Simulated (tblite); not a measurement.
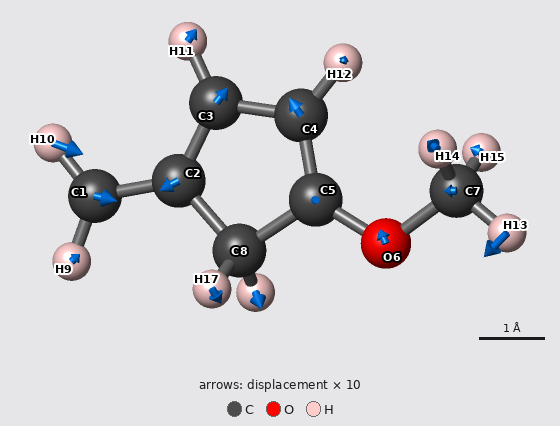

This is a relaxation of C7H9O (multiplicity 2). The starting structure is drawn; blue arrows show the displacements, 10 times their true length. The two geometries are superimposed by the best rigid fit.

Style: ball-and-stick. Shown at a tilt.

The calculation used GFN2-xTB geometry optimisation, gas phase (tblite 0.8.0). 

### Atoms of which element are displaced furthest, and by how much?

Hydrogen: up to 0.056 Å, against 0.038 Å for carbon.

### What did the optimiser do to the structure, and how much energy did it gain?

The largest move after the best rigid fit is that of an H atom, 0.056 Å. Largest moves by element: H 0.056 Å, C 0.038 Å, O 0.025 Å. Some distances before and after: C–C 1.416 → 1.351 Å, C–C 1.356 → 1.413 Å, C–C 1.438 → 1.403 Å, C–C 1.338 → 1.369 Å. Bond angles that change, for instance: H–C–H 109.6° → 107.3°, H–C–H 107.4° → 109.6°. After 18 geometry steps the energy has fallen by 19.1 kJ/mol.

The GFN2-xTB geometry optimisation behind this (17 atoms in its input) took 0.12 s (wall time) on one thread of Arm Neoverse V1, with a peak memory of 0.18 GiB. The host was shared, so the time is rough.
